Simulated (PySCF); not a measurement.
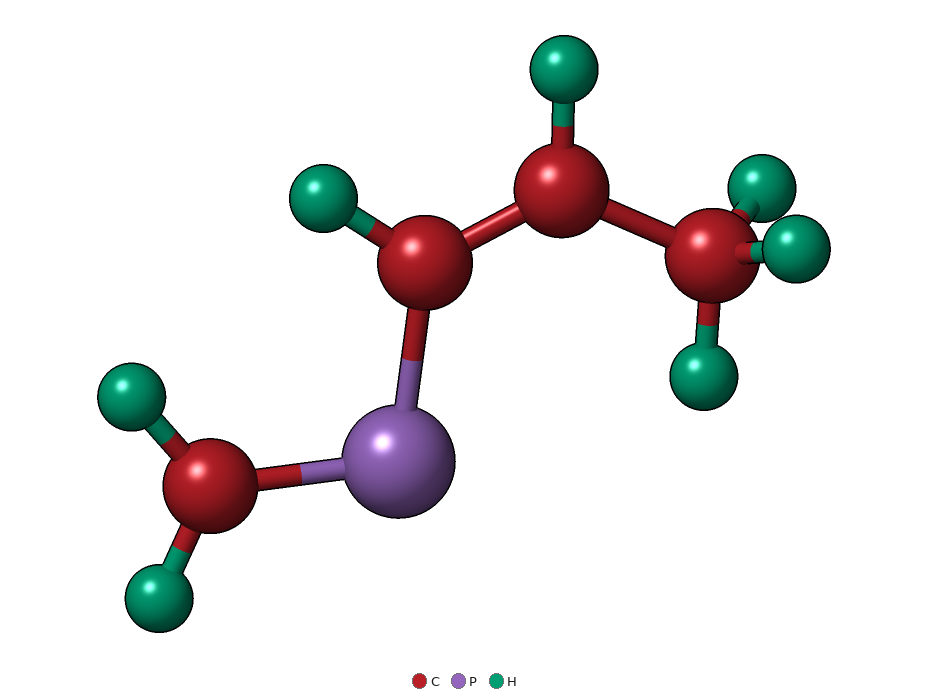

The picture comes from a calculation with PySCF.

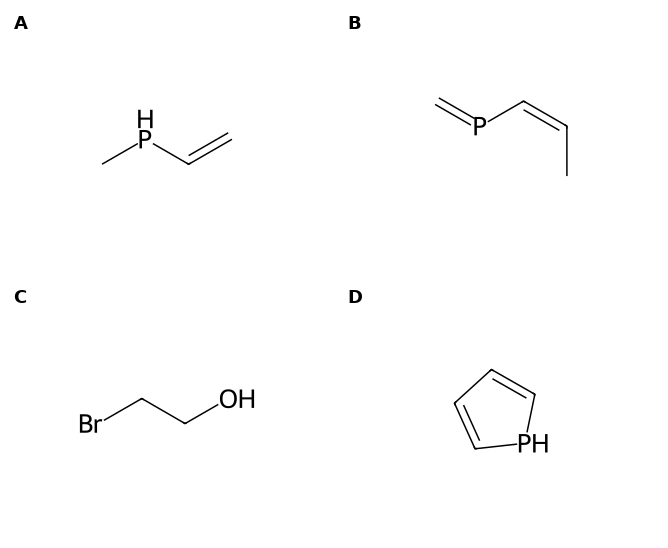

The first picture shows one of the molecules drawn in the second. Which?

Answer. B, `C=P/C=C\C`.

Cost: 4 timed runs behind this (inputs of 9 to 12 atoms) needed 51 s to 3 min of wall time each, on one thread of Arm Neoverse N1. The hosts were shared with other jobs, which can slow a run.
